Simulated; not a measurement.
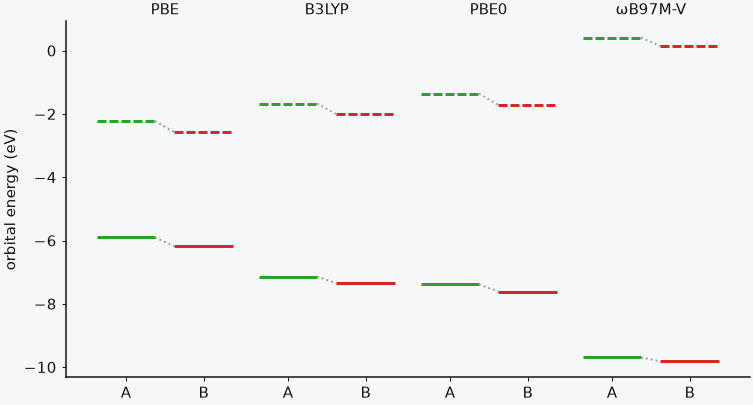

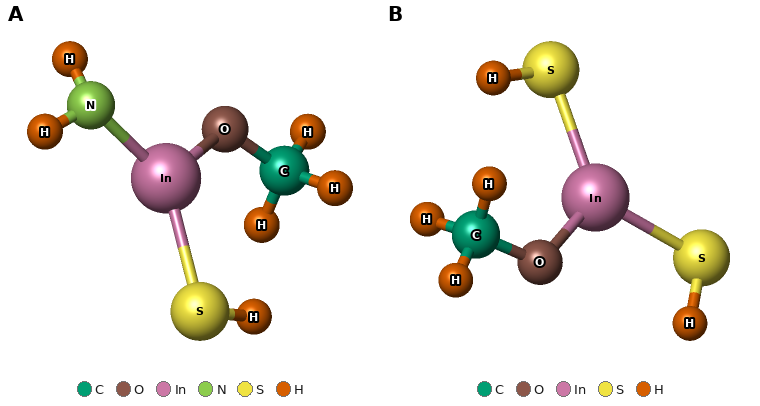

One change: A, CH₆InNOS (SMILES C[O][In]([NH2])[SH]), becomes B, CH₅InOS₂ (SMILES C[O][In]([SH])[SH]). NH₂ on In is replaced by SH. HOMO (solid) and LUMO (dashed) computed in def2-TZVPP at PBE0-D4/def2-TZVP geometries, both minima by their frequencies, gas phase. Empty levels above zero depend strongly on the basis.

### What does the change do to HOMO and LUMO?

PBE: the HOMO falls by 0.27 eV, the LUMO falls by 0.35 eV, and the separation goes from 3.68 to 3.60 eV. B3LYP: the HOMO falls by 0.21 eV, the LUMO falls by 0.34 eV, and the separation goes from 5.47 to 5.34 eV. PBE0: the HOMO falls by 0.23 eV, the LUMO falls by 0.36 eV, and the separation goes from 6.03 to 5.89 eV. ωB97M-V: the HOMO falls by 0.12 eV, the LUMO falls by 0.27 eV, and the separation goes from 10.11 to 9.96 eV.

### Do the functionals agree on the effect?

They agree on the direction for both levels; the HOMO shift lies between −0.27 and −0.12 eV and the LUMO shift between −0.36 and −0.27 eV, while the separations themselves differ by up to 6.4 eV between functionals.

Known limits of this run: core potentials past krypton; spin-orbit coupling is left out, and with In it can shift these values; one conformer of each flexible molecule.
